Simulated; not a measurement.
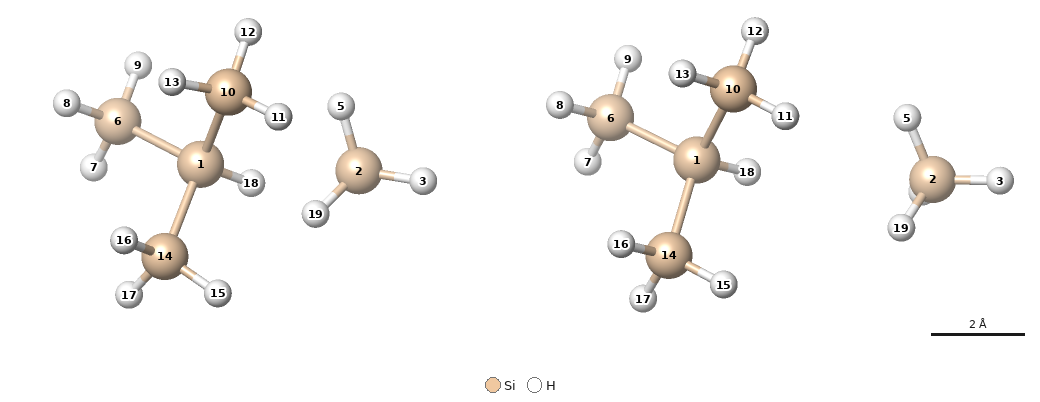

Two geometries of Si5H14, drawn at one scale. One is the start of a relaxation, the other its converged end. Style: ball-and-stick. Shown at a tilt.

Computed with RHF/def2-SVP. Settings: no spin polarisation; force threshold 0.03 eV/Å; at most 50 steps.

Which one is relaxed?

The right one is the relaxed one. The run was meant to prepare an end point of a later path (reaction) calculation, from a guessed geometry; whether the relaxed structure still is that end point isn't judged here. The largest move after the best rigid fit is that of an H atom, 1.46 Å. By element the largest moves are H 1.46 Å, Si 1.18 Å. Among the contacts that change: H–Si 1.463 → 1.489 Å, Si–Si 2.383 → 2.375 Å. Among the angles between lasting bonds that change: Si–Si–H 114.8° → 108.7°, Si–Si–H 106.7° → 109.4°, Si–Si–H 106.1° → 108.5°. Over 12 geometry steps the energy falls by 55.5 kJ/mol. Largest force component: 0.94 eV/Å at the start, 0.016 eV/Å at the end. The forces were under the threshold at step 8 (counted from 0), but the run went on from there.

Limits of the set-up: Hartree-Fock leaves out electron correlation.

Cost: the run behind this (19 atoms in its input) needed 29 s (wall time) on 4 threads of Arm Neoverse V1, with a peak memory of 0.48 GiB. Launch command: `dft run input.yaml --threads 4 --pin off --max-ram 5120MiB --backend cpu --events-out ev --progress --plain --runs-dir out`. The host was shared, so the time is rough. The program was a development build.
